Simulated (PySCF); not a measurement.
**CCl2: relaxation and vibrations of the triplet**

The task is one start of a wider search on CCl2: the triplet, built as bent. It is relaxed, tested by its Hessian and followed downhill if it is a saddle.

The runs use PySCF 2.14.0; PBE0, basis C def2-TZVP, Cl def2-TZVP, no relativity, density fitting.

## 1. The system as given

3 atoms, charge 0, spin multiplicity 3.

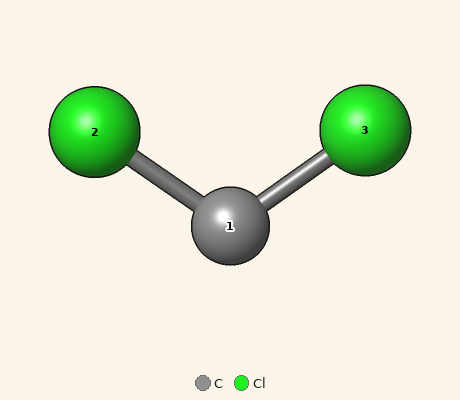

Start geometry, drawn with carbon grey, chlorine green; atoms are numbered from 1 in the order of the file.

```xyz
3
charge 0 multiplicity 3
C     0.0000    0.0000   -0.8518
Cl    1.4253    0.0000    0.1462
Cl   -1.4253    0.0000    0.1462
```

## 2. Relaxing the triplet from the bent start

The steps below are one call of a driver around PySCF. For each, scf.py gives the equivalent set-up of the SCF; relaxations use the driver's own optimiser. Before each start the driver seeks the lowest SCF state from one or more starting densities and follows internal instabilities, so scf.py alone need not reach the same state.

The program finds C2v symmetry in the start, which this walk keeps. The walk stops when the largest gradient is under 0.0003 Eh/bohr and the energy has settled too.

The input, scf.py:

```python
from pyscf import gto, scf, dft
mol = gto.M(atom='''
C      0.000000     0.000000    -0.851840
Cl     1.425300    -0.000000     0.146160
Cl    -1.425300     0.000000     0.146160''',
    basis={'C': 'def2-TZVP', 'Cl': 'def2-TZVP'},
    charge=0, spin=2)
mf = dft.UKS(mol, xc='PBE0')
mf.grids.atom_grid = (50, 194)
aux = {'C': 'def2-universal-JKFIT', 'Cl': 'def2-universal-JKFIT'}
mf = mf.density_fit(auxbasis=aux)
mf.kernel()
```

The optimiser's trace:

```
step  energy (Eh)  change (kJ/mol)  largest symmetric gradient (Eh/bohr)
   0  -958.052171             0.00                               0.05993
   1  -958.065604           -35.27                               0.01382
   2  -958.066371           -37.28                               0.00121
   3  -958.066392           -37.34                               0.00015
   4  -958.066392           -37.34                               0.00000
```

The walk took 6 s on 4 threads, shared host.

Positions (Å) and forces (eV/Å) along the way:

```
step 0
C    0.000   0.000  -0.852   0.000   0.000   3.082
Cl   1.425   0.000   0.146  -0.371   0.000  -1.541
Cl  -1.425   0.000   0.146   0.371   0.000  -1.541
step 1
C    0.000   0.000  -0.711   0.000   0.000   0.710
Cl   1.482   0.000   0.076  -0.151   0.000  -0.355
Cl  -1.482   0.000   0.076   0.151   0.000  -0.355
step 2
C    0.000   0.000  -0.672   0.000   0.000   0.062
Cl   1.493   0.000   0.056   0.044   0.000  -0.031
Cl  -1.493   0.000   0.056  -0.044   0.000  -0.031
step 3
C    0.000   0.000  -0.665   0.000   0.000   0.007
Cl   1.498   0.000   0.053  -0.004   0.000  -0.004
Cl  -1.498   0.000   0.053   0.004   0.000  -0.004
step 4
C    0.000   0.000  -0.665   0.000   0.000   0.000
Cl   1.498   0.000   0.053   0.000   0.000   0.000
Cl  -1.498   0.000   0.053   0.000   0.000   0.000
```

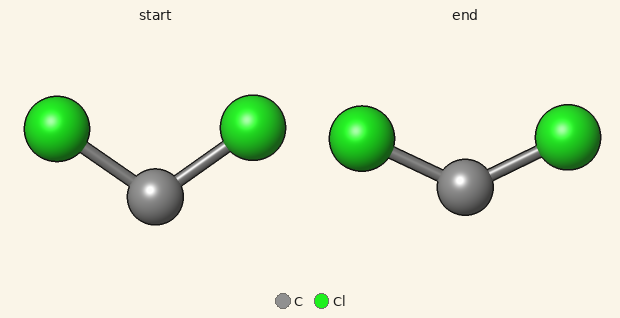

Start and end of the relaxation.

It settles in C2v symmetry, 37.3 kJ/mol below the start, after 4 steps: C–Cl 1.661 Å (×2); Cl–C–Cl 128.8°.

## 3. Is it a minimum? Harmonic modes

The point is checked on the finer grid, and tightened if its gradient asks for it. The Hessian and the dipole derivatives come from central differences of analytic gradients, with steps of 0.01 bohr.

Changes to scf.py since step 2:

```diff
@@ -3,3 +3,3 @@
-C      0.000000     0.000000    -0.851840
-Cl     1.425300    -0.000000     0.146160
-Cl    -1.425300     0.000000     0.146160''',
+C     -0.000000    -0.000000    -0.612560
+Cl     1.498445    -0.000000     0.105104
+Cl    -1.498445     0.000000     0.105104''',
@@ -9 +9 @@
-mf.grids.atom_grid = (50, 194)
+mf.grids.atom_grid = (75, 302)
```

The driver hands on the density of the step before, so the log starts near convergence.

SCF at the final geometry:

```text
init E= -958.066381503727
[... the frontier-level lines of each cycle are left out ...]
cycle= 1 E= -958.066381503652  delta_E= 7.53e-11  |g|= 1.81e-05  |ddm|= 2.08e-05
cycle= 2 E= -958.066381503405  delta_E= 2.47e-10  |g|= 2.84e-05  |ddm|= 3.02e-05
cycle= 3 E= -958.066381503796  delta_E= -3.92e-10  |g|= 1.78e-06  |ddm|= 1.9e-05
cycle= 4 E= -958.0663815038  delta_E= -3.18e-12  |g|= 1.95e-08  |ddm|= 1.32e-06
Extra cycle  E= -958.0663815038  delta_E=    0  |g|= 1.49e-08  |ddm|= 3.13e-08
converged SCF energy = -958.0663815038  <S^2> = 2.0091841  2S+1 = 3.0061165
```

The whole step took 18 s.

Geometry: C2v; C–Cl 1.661 Å (×2); Cl–C–Cl 128.8°.

Harmonic modes (main isotopes):

```json
{"symmetry": "a1", "ω (cm⁻¹)": "306", "IR (km/mol)": "0.0"}
{"symmetry": "a1", "ω (cm⁻¹)": "692", "IR (km/mol)": "2.4"}
{"symmetry": "b2", "ω (cm⁻¹)": "1035", "IR (km/mol)": "197"}
```

All wavenumbers are real: a minimum.

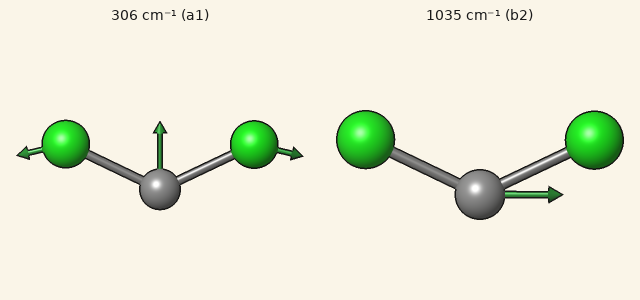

How the atoms move in 2 of the modes.

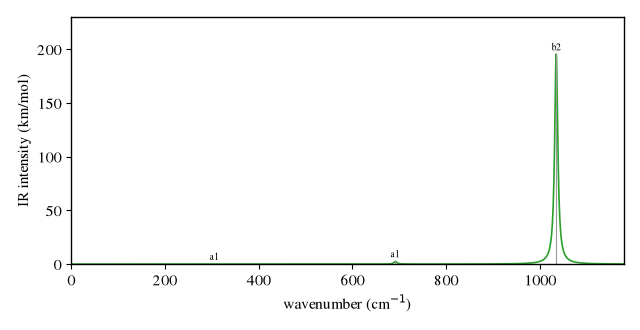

The harmonic infrared spectrum (widths in cm⁻¹). Lines are broadened to a width of 8 cm⁻¹ (Lorentzian).

Properties at this point:

```
Dipole moment                                                   : 0.35 D
Highest occupied level                                          : -6.13 eV
Lowest empty level                                              : -3.00 eV
Rotational constants                                            : 3.196, 0.1074, 0.1039 cm⁻¹
Zero-point energy                                               : 12.2 kJ/mol
Principal polarisabilities                                      : 22.9, 27.2, 52.5 bohr³
Atomisation energy without zero-point energy                    : 699 kJ/mol
Principal traceless quadrupole moments about the centre of mass : -1.45, -0.81, 2.26 D Å
Entropy at 298.15 K and 1 bar (electronic part: spin only)      : 272.2 J/(mol K)
Heat capacity Cp at 298.15 K                                    : 45.2 J/(mol K)
Enthalpy at 298.15 K above 0 K                                  : 11.39 kJ/mol
Rotational symmetry number                                      : 2
Spin squared ⟨S²⟩                                               : 2.009
```

Populations by atom (charges in e):

```json
{"atom": "C1", "Mulliken": "-0.04", "Löwdin": "-0.88", "polar tensor": "0.48", "spin (Mulliken)": "1.58", "Mayer order to C1": "–"}
{"atom": "Cl2,3", "Mulliken": "0.02", "Löwdin": "0.44", "polar tensor": "-0.24", "spin (Mulliken)": "0.21", "Mayer order to C1": "1.33"}
```

Mulliken populations on C1: s 3.30, p 2.61, d 0.13, f 0.01.

## 4. Outcome

```
                                          quantity                              value
                                           minimum                       triplet, C2v
                                          geometry  C–Cl 1.661 Å (×2); Cl–C–Cl 128.8°
                                wavenumbers (cm⁻¹)      306 (a1), 692 (a1), 1035 (b2)
                                     dipole moment                             0.35 D
highest occupied, lowest empty level (either spin)                    -6.13, -3.00 eV
                         polar-tensor charge of C1                            +0.48 e
                                 zero-point energy                        12.2 kJ/mol
                               entropy at 298.15 K                    272.2 J/(mol K)
         atomisation energy (no zero-point energy)                         699 kJ/mol
                                              ⟨S²⟩                              2.009
```

**Reading.** The molecule stays C2v, as typed, and the end point is a minimum. The strongest infrared band lies at 1035 cm⁻¹ (b2). Most of the spin sits on C1 (Mulliken spin 1.58, against 2 for the whole molecule). Only this shape and spin were tried, so other structures or states may lie lower.

The search up to here took 33 s.
